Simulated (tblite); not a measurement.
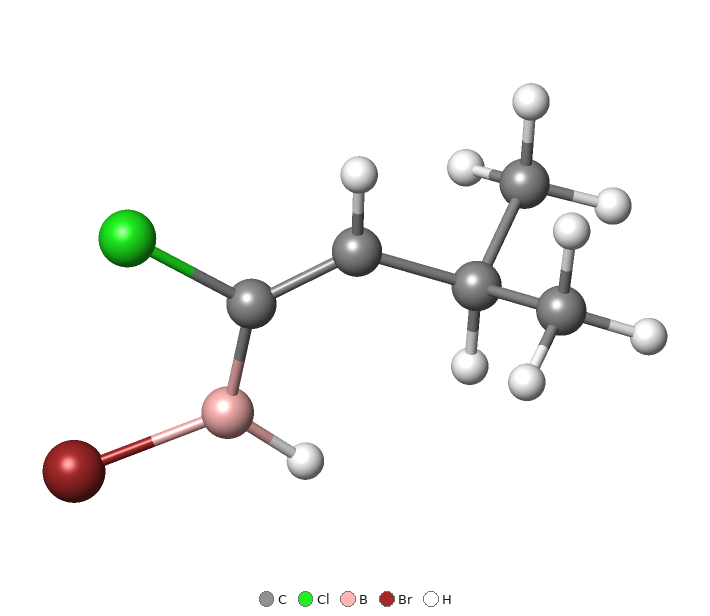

(Drawn from a calculation with tblite.)

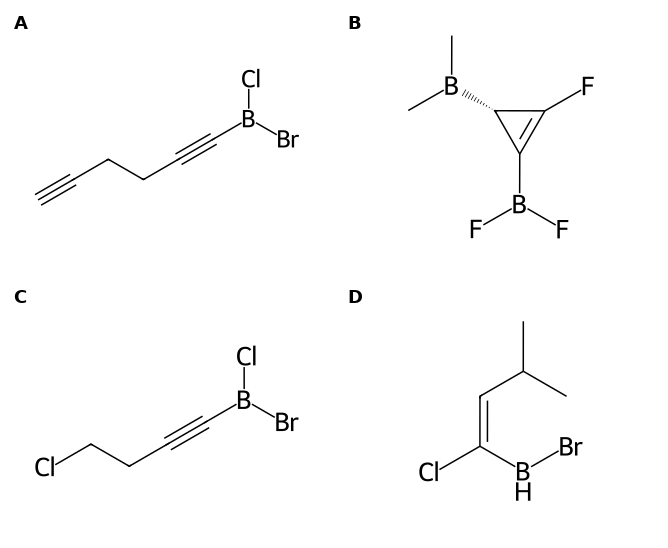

**The first picture shows one of the molecules drawn in the second. Which?**

D, `CC(C)/C=C(/Cl)BBr`.

Cost: 4 timed runs behind this (inputs of 12 to 17 atoms) took 0.81 to 1.2 s of wall time each, on one thread of Arm Neoverse N1. The hosts were shared with other jobs, which can slow a run.
